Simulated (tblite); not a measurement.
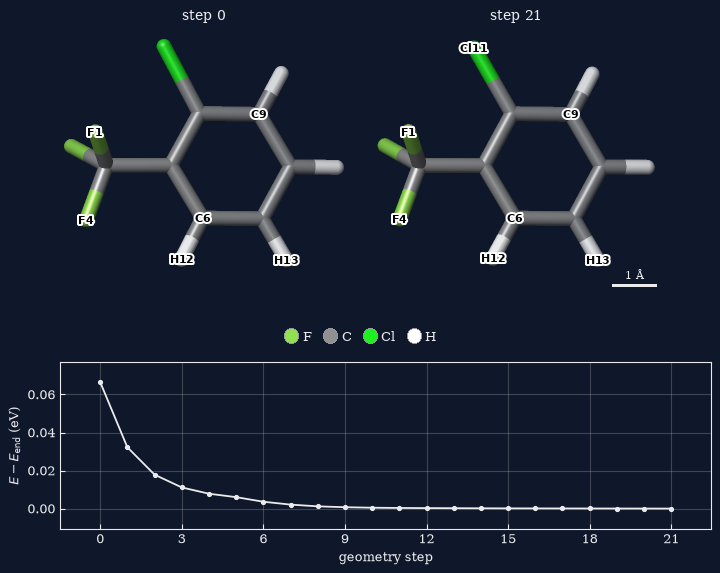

First and last geometry of a relaxation of C₇H₄ClF₃, with the history of the run. Style: stick. Shown from a free direction.

Theory: GFN2-xTB geometry optimisation, gas phase in tblite 0.8.0. 

**What do the curves and the structures tell?**

It converged. The largest move after the best rigid fit is that of the Cl atom, 0.056 Å. Largest moves by element: Cl 0.056 Å, F 0.041 Å, H 0.031 Å, C 0.027 Å. Near-neighbour distances that change, for instance: C–C 1.408 → 1.388 Å, C–F 1.362 → 1.342 Å, C–H 1.095 → 1.078 Å, C–C 1.389 → 1.383 Å. Over 21 geometry steps the energy falls by 0.067 eV. Cost: 0.53 s on 1 thread of Intel(R) Xeon(R) Processor @ 2.50GHz (shared host).

```json
{"step": "0", "E − E(0), eV": "0.0000"}
{"step": "1", "E − E(0), eV": "-0.0343"}
{"step": "2", "E − E(0), eV": "-0.0487"}
{"step": "3", "E − E(0), eV": "-0.0554"}
{"step": "4", "E − E(0), eV": "-0.0587"}
{"step": "5", "E − E(0), eV": "-0.0605"}
{"step": "6", "E − E(0), eV": "-0.0630"}
{"step": "7", "E − E(0), eV": "-0.0645"}
{"step": "8", "E − E(0), eV": "-0.0654"}
{"step": "9", "E − E(0), eV": "-0.0658"}
{"step": "10", "E − E(0), eV": "-0.0661"}
{"step": "11", "E − E(0), eV": "-0.0662"}
{"step": "12", "E − E(0), eV": "-0.0663"}
{"step": "13", "E − E(0), eV": "-0.0663"}
{"step": "14", "E − E(0), eV": "-0.0664"}
{"step": "15", "E − E(0), eV": "-0.0664"}
{"step": "16", "E − E(0), eV": "-0.0665"}
{"step": "17", "E − E(0), eV": "-0.0665"}
{"step": "18", "E − E(0), eV": "-0.0665"}
{"step": "19", "E − E(0), eV": "-0.0665"}
{"step": "20", "E − E(0), eV": "-0.0665"}
{"step": "21", "E − E(0), eV": "-0.0666"}
```
